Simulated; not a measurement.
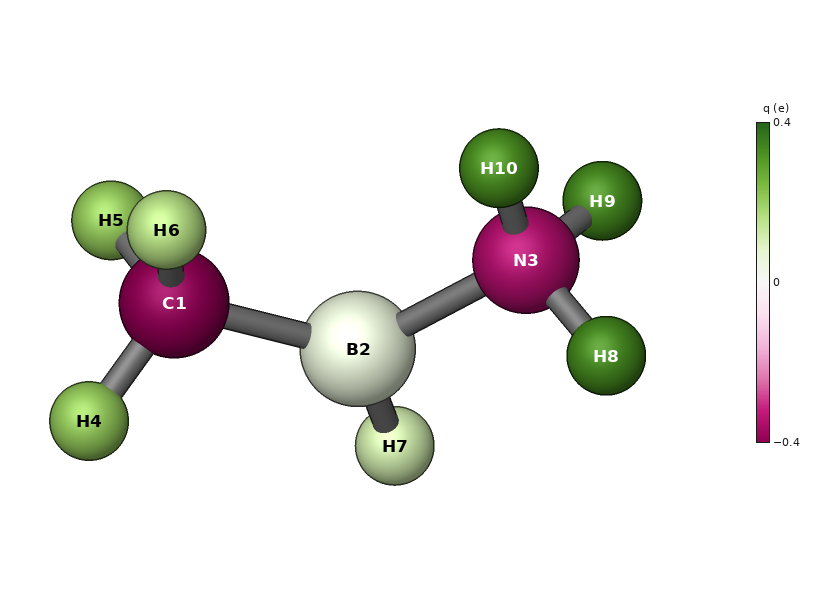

Atoms are coloured by their Mulliken charges. State: charge +1, singlet. The computed structure is the end point of a PBE0-D4/def2-TZVP optimisation. No frequency run is at hand to confirm it as a minimum. Properties computed with RKS PBE0-D4/def2-TZVP.

### Which atom carries the highest charge (most positive or least negative)?

H8, H9 (0.34 e).

### And the lowest?

C1 (−0.40 e).

List the Mulliken charges.

```csv
atom,value (e)
C1,−0.40
B2,0.06
N3,−0.35
H4,0.21
H5,0.21
H6,0.16
H7,0.12
H8,0.34
H9,0.34
H10,0.33
```

Mulliken values depend strongly on the basis set and can even reverse the polarity of a bond.

Time and hardware: the PBE0-D4/def2-TZVP run behind this (10 atoms in its input) took 42 s of wall time on 2 threads of Arm Neoverse V1. The host was shared, so the time is rough. The program was a development build.
